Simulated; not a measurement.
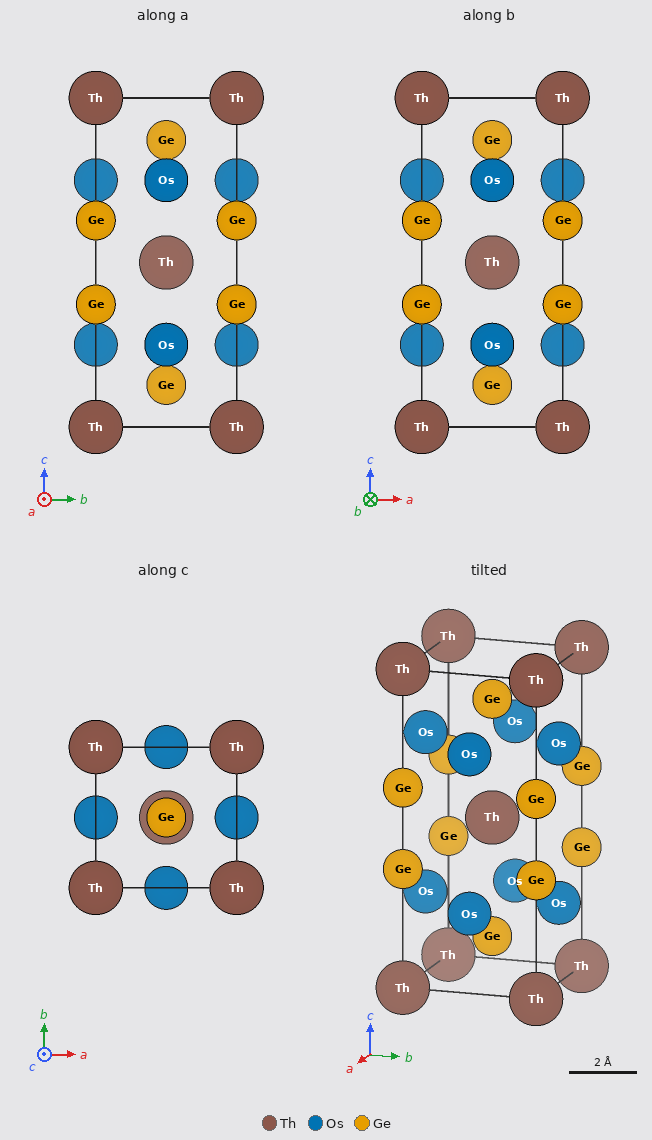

The figure gives a spheres-only picture of the atoms, viewed along the a axis, along the b axis, along the c axis and slightly off an axis. Thin lines show the conventional unit cell, with boundary atoms drawn in all their periodic places.

Lattice parameters: a = 4.2569 Å, b = 4.2569 Å, c = 9.9455 Å, α = 90.000°, β = 90.000°, γ = 90.000°.

### Turn the picture into a CIF with its space group and independent sites, with free fractional coordinates to two decimals.

```cif
data_structure
_symmetry_space_group_name_H-M 'I 4/m m m'
_symmetry_Int_Tables_number 139
_cell_length_a 4.2569
_cell_length_b 4.2569
_cell_length_c 9.9455
_cell_angle_alpha 90.000
_cell_angle_beta 90.000
_cell_angle_gamma 90.000
_cell_volume 180.22
loop_
_atom_site_label
_atom_site_type_symbol
_atom_site_symmetry_multiplicity
_atom_site_Wyckoff_symbol
_atom_site_fract_x
_atom_site_fract_y
_atom_site_fract_z
_atom_site_occupancy
Th1 Th 2 a 0.00 0.00 0.00 1
Os1 Os 4 d 0.00 0.50 0.25 1
Ge1 Ge 4 e 0.00 0.00 0.37 1
```

The initial geometry was a structure type known for this compound. Earlier steps of the study, as a rule a relaxation of our own, may have changed the cell and positions, so they can lie some per cent off the listed ones. It was set up as input for a calculation with the program.
